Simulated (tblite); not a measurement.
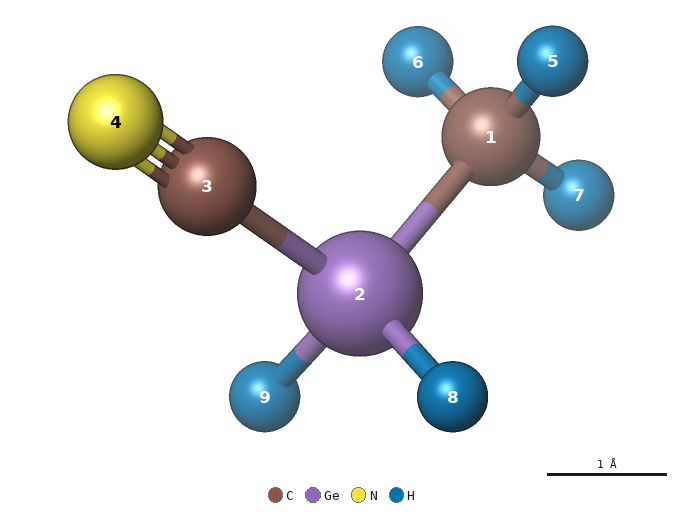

Orthographic view. Atoms fade into the background with distance from the viewer. The geometry was computed by an optimisation with GFN2-xTB. A GFN2-xTB frequency run at this geometry shows a minimum.

Write a Z-matrix (Å, degrees) in the order of the atom numbers, with these reference atoms: 2 to 1; 3 to 2, 1; 4 to 3, 1, 2; 5 to 1, 2, 3; 6 to 1, 5, 2; 7 to 1, 6, 5; 8 to 2, 3, 1; 9 to 2, 8, 3.

```
C  
Ge   1   1.961
C    2   1.916   1   109.4
N    3   1.145   1   144.0   2  -179.5
H    1   1.088   2   110.6   3    59.8
H    1   1.088   5   108.3   2   121.3
H    1   1.087   6   108.4   5  -117.4
H    2   1.500   3   105.5   1   122.3
H    2   1.501   8   109.1   3  -112.6
```

Run time: the GFN2-xTB harmonic vibrations run behind this (9 atoms in its input) took 0.38 s (wall time) on one thread of Intel Xeon at 2.5 GHz, with a peak memory of 0.18 GiB. The host was shared, so the time is rough.
